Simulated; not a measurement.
# Amorphous Al₂O₃ at 3.14 g/cm³: density of states by PBEsol, PBE, r²SCAN and HSE06

Amorphous Al₂O₃ at 3.14 g/cm³. The cell has 90 atoms. It was melted and quenched with a classical force field, then relaxed with PBE. The same atoms were then run with PBEsol, PBE, r²SCAN and HSE06, each at the Γ point alone. Each curve has its zero at its own highest filled level.

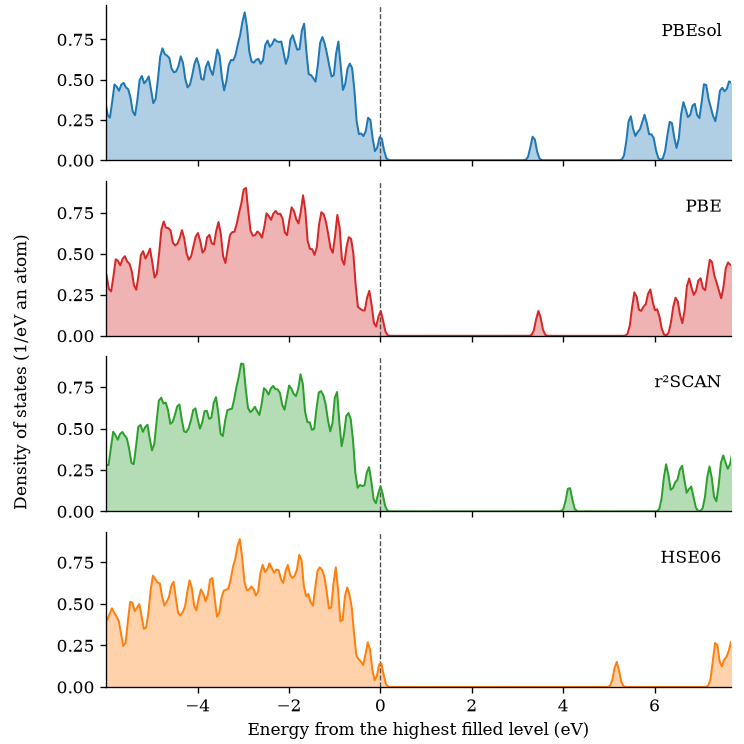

```
functional  gap (eV)
    PBEsol      3.34
       PBE      3.46
    r²SCAN      4.13
     HSE06      5.17
```

The lone PBEsol peak at 3.3 eV is a single level: the Γ point catches only the bottom of that band here and with the other functionals, and more k-points would fill the empty stretch above it. From PBEsol to HSE06 the gap grows by 1.83 eV, from 3.34 to 5.17 eV.

Unless a measurement is named, the values are calculated.

Wall times of the underlying runs (SCF and DOS, Al2O3, 90 atoms, k-mesh 1×1×1), all on 4 threads of Intel Xeon at 2.70GHz, shared host:

| level | cutoff | wall time |
| --- | --- | --- |
| PBE | 420 eV | 17 s |
| HSE06 | 420 eV | 2.9 min |
| r2SCAN | 500 eV | 32 s |
| PBEsol | 420 eV | 13 s |
